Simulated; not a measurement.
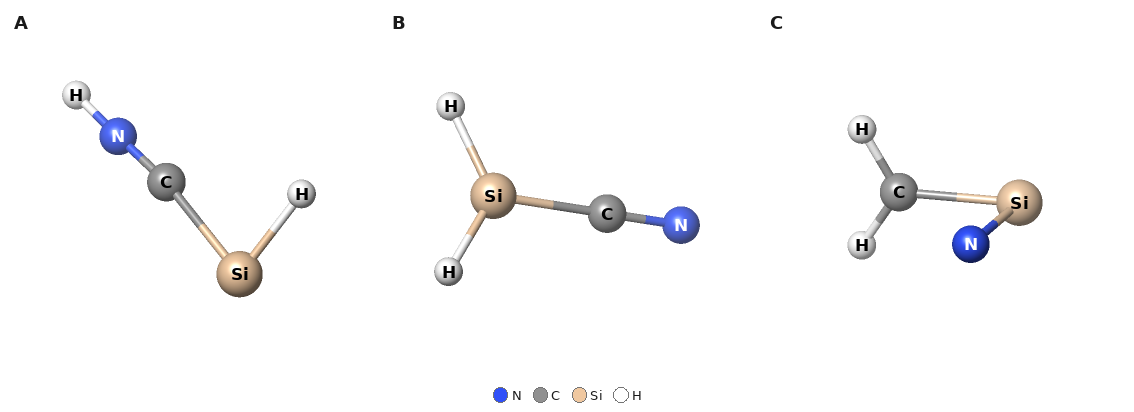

3 stationary structures of one formula. Charge +1, singlet. Geometries: PBE0-D4/def2-TZVP. Electronic energies: RHF-CCSD(T) (frozen core)/def2-TZVPP, without zero-point energy. No frequency run is at hand to confirm each as a minimum.

Rank them by energy, lowest first.

Answer. A is lowest; B lies 41.7 kJ/mol above it (C2v), C lies 381.3 kJ/mol above it (Cs).

Cost: 3 timed runs behind this (CCSD(T)/def2-TZVPP; inputs of 5 atoms) needed 6.5 to 10 s of wall time each, on 2 threads of Arm Neoverse V1. The hosts were shared, and the program was a development build.
